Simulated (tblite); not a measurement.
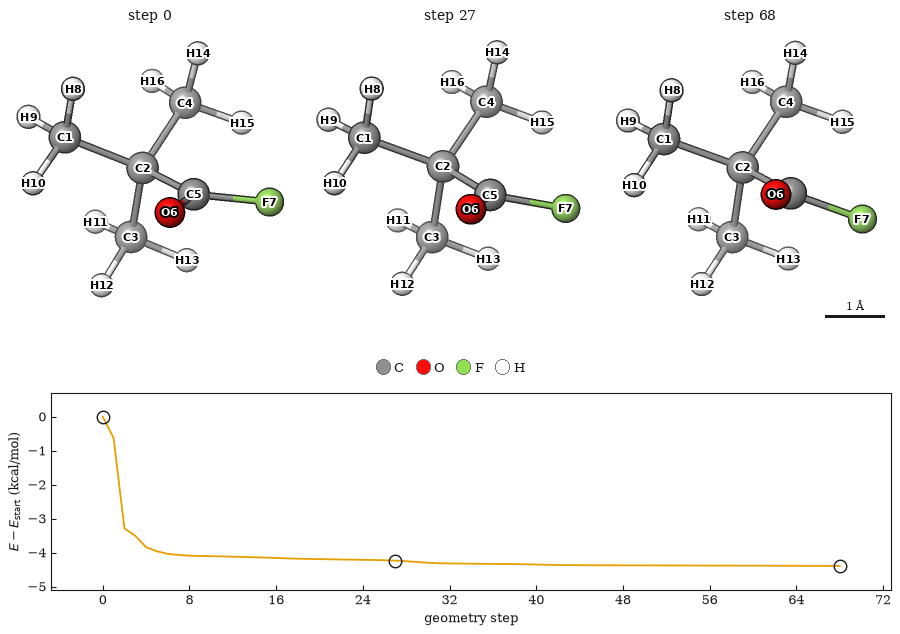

Frames of a relaxation of C5H9FO, marked on the history of the run. The picture is a ball-and-stick view, seen at a tilt.

These are results of GFN2-xTB geometry optimisation, gas phase (tblite), not measurements. 

**Describe the path.**

Over 68 geometry steps the energy falls by 4.39 kcal/mol. The largest move after the best rigid fit is that of F7, 0.36 Å. Largest moves by element: F 0.36 Å, O 0.33 Å, H 0.07 Å, C 0.05 Å. Among the contacts that change: C5–O6 1.226 → 1.179 Å, C5–F7 1.330 → 1.370 Å, C2–C5 1.527 → 1.504 Å, C3–H12 1.108 → 1.088 Å. Bond angles that change, for instance: C2–C5–F7 118.0° → 111.3°, C2–C5–O6 124.9° → 130.3°, C2–C4–H16 112.2° → 109.6°. From step 0 to 27: F7 moves most (0.18 Å), energy −4.24 kcal/mol. From step 27 to 68: O6 moves most (0.27 Å), energy −0.16 kcal/mol.
